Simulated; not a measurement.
# Abstraction of Cl: C2H5ClSi2 + GeH(GeH3)Cl → C2H5Si2 + GeH(GeH3)Cl2

Gas-phase species: C2H5ClSi2 `[SiH3]C#C[SiH2]Cl`, singlet; GeH(GeH3)Cl, doublet; C2H5Si2 `[SiH2]C#C[SiH3]`, doublet; GeH(GeH3)Cl2, singlet. A radical takes Cl: the energy is the difference in strength between the Si–Cl bond broken and the Ge–Cl bond made.

Shapes, held fixed at every level: PBE0-D4/def2-TZVP. Programs: an electronic-structure code. Electronic energies: no zero-point or thermal term.

```
                level                    kind  ΔE (kJ/mol) core time (sum over the molecules)
        HF/def2-TZVPP            Hartree–Fock        +52.7                                  –
     SPW92/def2-TZVPP                     LDA        +48.6                               21 s
 r2SCAN-D4/def2-TZVPP                meta-GGA        +48.6                               85 s
  BHLYP-D4/def2-TZVPP           global hybrid        +56.1                               72 s
r2SCAN0-D4/def2-TZVPP           global hybrid        +50.8                            1.8 min
   wB97M-V/def2-TZVPP  range-separated hybrid        +64.4                            3.3 min
   wB97X-V/def2-TZVPP  range-separated hybrid        +56.0                            2.5 min
    B2PLYP/def2-TZVPP           double hybrid        +57.3                               98 s
```

B2PLYP/def2-TZVPP gives ΔE = +57.3 kJ/mol; the levels span +48.6 to +64.4. The median of the levels is +54.3. No measured value is set beside it here. Spin contamination: C2H5Si2 (⟨S²⟩ up to 0.88). Open shells run unrestricted. Relativity is left out for Ge. Outer-core shells of Ge are correlated, in sets that cover them unevenly. Core time is wall time times threads, on shared x86 and Arm servers, and rough.

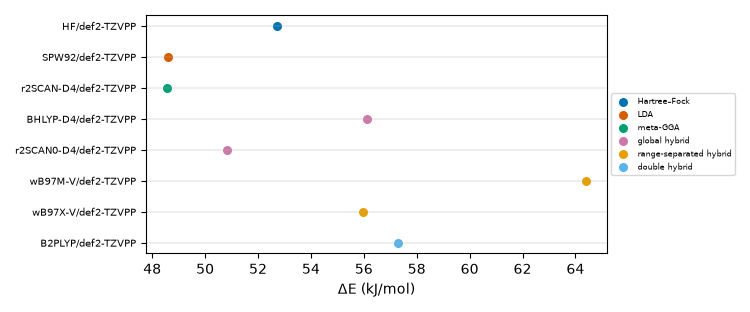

The values of the table, level by level.

Time and hardware: 34 timed runs behind this (inputs of 7 to 10 atoms) took 1.1 s to 5.5 min of wall time each (median 8 s), on 2 to 4 threads of Arm Neoverse V1 or Intel Xeon Platinum 8488C (where recorded), plus one NVIDIA H100 GPU for one of the runs. Of these: BHLYP-D4/def2-TZVPP single point (4 runs, 7 to 10 atoms), 3.1 to 7.5 s each on 2 to 4 threads; PBE0-D4/def2-TZVP vibrational analysis (2 runs, 7 to 8 atoms), 1.8 to 1.9 min each on 4 threads. This isn't a like-for-like benchmark. Some hosts and some GPUs were shared with other jobs. The program was a development build.
